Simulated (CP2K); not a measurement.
**PM6 run of C2H5O− (SMILES [CH2-]OC)**

Aim: the vertical electron affinity of C2H5O− at PM6, from 2 runs. 

Program for the calculation: CP2K 2026.2.

1 further run of the same task is left out (it didn't finish).

### 1 The molecule

The species is C2H5O− (8 atoms), meant as a singlet with charge -1. As SMILES, `[CH2-]OC`. The coordinates come from a GFN2-xTB relaxation. This is one conformer, not always the lowest.

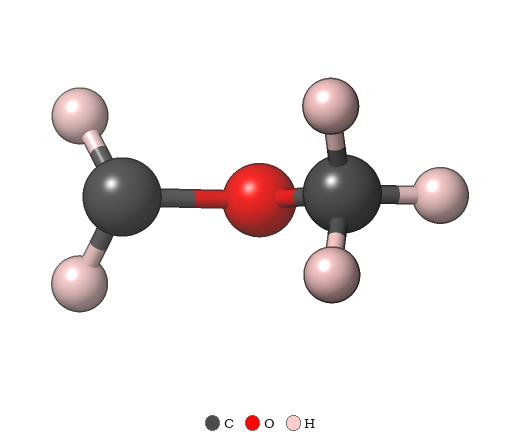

Viewed from a chosen angle; carbon dark grey, oxygen red, hydrogen pink.

### 2 Energy and gradient at PM6

The input, mol.inp:

```
&global
   project_name mol
   run_type ENERGY_FORCE
   print_level MEDIUM
&end global

&force_eval
   method QUICKSTEP
   &dft
      charge -1
      &qs
         method PM6
         eps_default 1.0E-10
         &se
            &coulomb
               cutoff [angstrom] 50
               rc_range [angstrom] 0
            &end coulomb
            &exchange
               cutoff [angstrom] 50
               rc_range [angstrom] 0
            &end exchange
         &end se
      &end qs
      &poisson
         periodic NONE
         poisson_solver ANALYTIC
      &end poisson
      &scf
         scf_guess ATOMIC
         eps_scf 1.0E-07
         max_scf 100
         added_mos 2
         &diagonalization
            algorithm STANDARD
         &end diagonalization
         &mixing
            method DIRECT_P_MIXING
            alpha 0.4
         &end mixing
      &end scf
      &print
         &moments
            periodic F
            reference COM
            max_moment 1
         &end moments
         &mo ON
            energies T
            occupation_numbers T
            ndigits 6
            &each
               qs_scf 0
            &end each
            add_last NUMERIC
         &end mo
         &hirshfeld OFF
         &end hirshfeld
      &end print
   &end dft
   &subsys
      &cell
         abc 19.4 19 18.4
         periodic NONE
      &end cell
      &coord
         UNIT bohr
         C     -2.0017680     1.3416489    -0.7796254
         O      0.4724693    -0.0966973    -1.2441768
         C      1.3957139    -1.0088870     0.9931645
         H     -3.3285636     0.4016235    -2.1815187
         H     -1.5997099     3.2287672    -1.7216728
         H      1.7942950     0.5048403     2.3858170
         H      3.1837539    -2.0211755     0.6186018
         H      0.0838094    -2.3501012     1.9294293
      &end coord
      &topology
         &center_coordinates
         &end center_coordinates
      &end topology
   &end subsys
   &print
      &forces ON
      &end forces
   &end print
&end force_eval
```

On the command line:

```
$ OMP_NUM_THREADS=1 cp2k.psmp -i mol.inp > mol.out 2>&1
```

The log of the run:

```text
CP2K| version string:                                       CP2K version 2026.2
[...]
 GLOBAL| Method name                                                        CP2K
[...]
 GLOBAL| Run type                                                   ENERGY_FORCE
[...]
                             - Atoms:                                          8
[...]
                             - Spherical basis functions:                     17
[...]
 Number of electrons:                                                         20
[...]
     1 P_Mix/Diag. 0.40E+00    0.0     0.75143611       -17.4760777342 -1.75E+01
[...]
    24 DIIS/Diag.  0.68E-07    0.0     0.00000006       -22.1329895638  0.00E+00
  *** SCF run converged in    24 steps ***
  Core-core repulsion energy [eV]:                           1010.81808341175463
  Core Hamiltonian energy [eV]:                             -1008.47609117763284
  Two-electron integral energy [eV]:                        -1209.22253429608077
  Electronic energy [eV]:                                   -1613.08735832567322
  Total energy [eV]:                                         -602.26927491391859
  Atomic reference energy [eV]:                               602.46565475280431
  Heat of formation [kcal/mol]:                                 4.52862702664677
[...]
 SE_DIPOLE| Moment [Debye]         -3.27430285       2.10753558      -0.78570919
 SE_DIPOLE| Derivative [a.u.]       0.00000000       0.00000000       0.00000000
 ENERGY| Total FORCE_EVAL ( QS ) energy [hartree]            -22.132989563807453
 FORCES| Atomic forces [hartree/bohr]
 FORCES|   Atom     x               y               z               |f|
 FORCES|      1  9.73172295E-03  1.79542687E-03 -4.75724997E-02   4.85908708E-02
 FORCES|      2 -3.17101530E-02  2.28466897E-02 -2.27393795E-02   4.52170810E-02
 FORCES|      3  1.61134227E-02 -1.63953903E-02  4.03286092E-02   4.64203396E-02
 FORCES|      4  1.33900311E-02  6.39206861E-03  2.27113394E-02   2.71285166E-02
 FORCES|      5 -2.59034883E-03 -1.97222280E-02  1.84559583E-02   2.71348223E-02
 FORCES|      6 -2.01900803E-03 -7.59744019E-04 -4.03339842E-03   4.57404714E-03
 FORCES|      7 -3.32138753E-03  2.54961404E-03 -3.47950252E-03   5.44417897E-03
 FORCES|      8  4.05720611E-04  3.29356315E-03 -3.67112665E-03   4.94867036E-03
 FORCES| Sum    -5.55111512E-17 -1.38777878E-17 -6.93889390E-17
 FORCES| Total atomic force                                       8.99383442E-17
[...]
```

Run time: 0.44 s. Hardware: 1 thread of Arm Neoverse N1, shared host; peak memory 0.14 GiB.

### 3 Doublet [C2H5O]2−

The input, molecule.inp:

```
&GLOBAL
   PROJECT_NAME molecule
   RUN_TYPE ENERGY_FORCE
   PRINT_LEVEL MEDIUM
&END GLOBAL

&FORCE_EVAL
   METHOD QUICKSTEP
   &DFT
      CHARGE -2
      MULTIPLICITY 2
      UNRESTRICTED_KOHN_SHAM T
      &QS
         METHOD PM6
         EPS_DEFAULT 1.0E-10
         &SE
            &COULOMB
               CUTOFF [angstrom] 50
               RC_RANGE [angstrom] 0
            &END COULOMB
            &EXCHANGE
               CUTOFF [angstrom] 50
               RC_RANGE [angstrom] 0
            &END EXCHANGE
         &END SE
      &END QS
      &POISSON
         PERIODIC NONE
         POISSON_SOLVER ANALYTIC
      &END POISSON
      # self-consistent field
      &SCF
         SCF_GUESS ATOMIC
         EPS_SCF 1.0E-07
         MAX_SCF 100
         &DIAGONALIZATION
            ALGORITHM STANDARD
         &END DIAGONALIZATION
         &MIXING
            METHOD DIRECT_P_MIXING
            ALPHA 0.4
         &END MIXING
      &END SCF
      &PRINT
         &MOMENTS
            PERIODIC F
            REFERENCE COM
            MAX_MOMENT 1
         &END MOMENTS
         &MO ON
            ENERGIES T
            OCCUPATION_NUMBERS T
            NDIGITS 6
            &EACH
               QS_SCF 0
            &END EACH
            ADD_LAST NUMERIC
         &END MO
         &HIRSHFELD OFF
         &END HIRSHFELD
      &END PRINT
   &END DFT
   &SUBSYS
      # box in angstrom
      &CELL
         ABC [angstrom] 19.4 19 18.4
         PERIODIC NONE
      &END CELL
      &COORD
         UNIT bohr
         C     -2.0017680     1.3416489    -0.7796254
         O      0.4724693    -0.0966973    -1.2441768
         C      1.3957139    -1.0088870     0.9931645
         H     -3.3285636     0.4016235    -2.1815187
         H     -1.5997099     3.2287672    -1.7216728
         H      1.7942950     0.5048403     2.3858170
         H      3.1837539    -2.0211755     0.6186018
         H      0.0838094    -2.3501012     1.9294293
      &END COORD
      &TOPOLOGY
         &CENTER_COORDINATES
         &END CENTER_COORDINATES
      &END TOPOLOGY
   &END SUBSYS
   &PRINT
      &FORCES ON
      &END FORCES
   &END PRINT
&END FORCE_EVAL
```

On the command line:

```
$ OMP_NUM_THREADS=1 cp2k.psmp -i molecule.inp -o molecule.out
```

The log of the run:

```text
CP2K| version string:                                       CP2K version 2026.2
[...]
 GLOBAL| Method name                                                        CP2K
[...]
 GLOBAL| Run type                                                   ENERGY_FORCE
[...]
                             - Atoms:                                          8
[...]
                             - Spherical basis functions:                     17
[...]
 Number of electrons:                                                         11
[...]
     1 P_Mix/Diag. 0.40E+00    0.0     0.37727647       -17.3909167307 -1.74E+01
[...]
    32 DIIS/Diag.  0.15E-06    0.0     0.00000010       -21.8019577004 -3.62E-13
  *** SCF run converged in    32 steps ***
  Core-core repulsion energy [eV]:                           1010.81808341175463
  Core Hamiltonian energy [eV]:                             -1036.82122342361004
  Two-electron integral energy [eV]:                        -1134.51659959377685
  Electronic energy [eV]:                                   -1604.07952322049846
  Total energy [eV]:                                         -593.26143980874383
  Atomic reference energy [eV]:                               602.46565475280431
  Heat of formation [kcal/mol]:                               212.25425578945092
[...]
 SE_DIPOLE| Moment [Debye]         -2.67792242       1.66062277      -0.25680171
 SE_DIPOLE| Derivative [a.u.]       0.00000000       0.00000000       0.00000000
 ENERGY| Total FORCE_EVAL ( QS ) energy [hartree]            -21.801957700354329
 FORCES| Atomic forces [hartree/bohr]
 FORCES|   Atom     x               y               z               |f|
 FORCES|      1  1.42065619E-04  9.53645335E-03 -6.00318682E-02   6.07847787E-02
 FORCES|      2 -6.91273592E-02  5.17867634E-02 -6.19296836E-02   1.06281449E-01
 FORCES|      3  6.73046319E-02 -5.60377188E-02  9.43052878E-02   1.28699754E-01
 FORCES|      4  5.78520955E-03  6.89533300E-03  1.76209945E-02   1.97867055E-02
 FORCES|      5 -5.82176725E-03 -1.21356944E-02  1.45430958E-02   1.98158948E-02
 FORCES|      6 -1.42846245E-03 -5.81808132E-04 -5.53613010E-03   5.74697679E-03
 FORCES|      7  2.37947848E-03 -2.40676768E-03  6.10221672E-03   6.97792930E-03
 FORCES|      8  7.66203385E-04  2.94343916E-03 -5.07391300E-03   5.91569902E-03
 FORCES| Sum    -1.11022302E-16 -3.74700271E-16  5.41233725E-16
 FORCES| Total atomic force                                       6.67577852E-16
[...]
```

Wall time 0.48 s (1 thread of Arm Neoverse N1, shared host); peak memory 0.14 GiB.

### 4 What came out

Level: PM6.

| quantity | value |
| --- | --- |
| singlet C2H5O−: total energy | -22.13299 Eh |
| singlet C2H5O−: HOMO energy | -1.05 eV |
| singlet C2H5O−: LUMO energy | 9.49 eV |
| singlet C2H5O−: HOMO–LUMO gap | 10.54 eV |
| singlet C2H5O−: heat of formation at this unrelaxed shape | 4.5 kcal/mol |
| singlet C2H5O−: largest force on an atom | 2.499 eV/Å |
| doublet [C2H5O]2−: total energy | -21.80196 Eh |
| doublet [C2H5O]2−: HOMO energy (highest over α and β) | 8.52 eV |
| doublet [C2H5O]2−: heat of formation at this unrelaxed shape | 212.3 kcal/mol |
| doublet [C2H5O]2−: largest force on an atom | 6.618 eV/Å |
| vertical electron affinity (to the doublet dianion) | -9.008 eV |

The dianion lies 9.01 eV (869 kJ/mol) above the anion: the electron isn't bound at this level. The largest force (singlet C2H5O−) is 2.50 eV/Å: the shape isn't a stationary point for this species at this level. The HOMO (doublet [C2H5O]2−) lies at positive energy, 8.52 eV: the electron is unbound at this level or held by a compact basis; values depend on the basis.
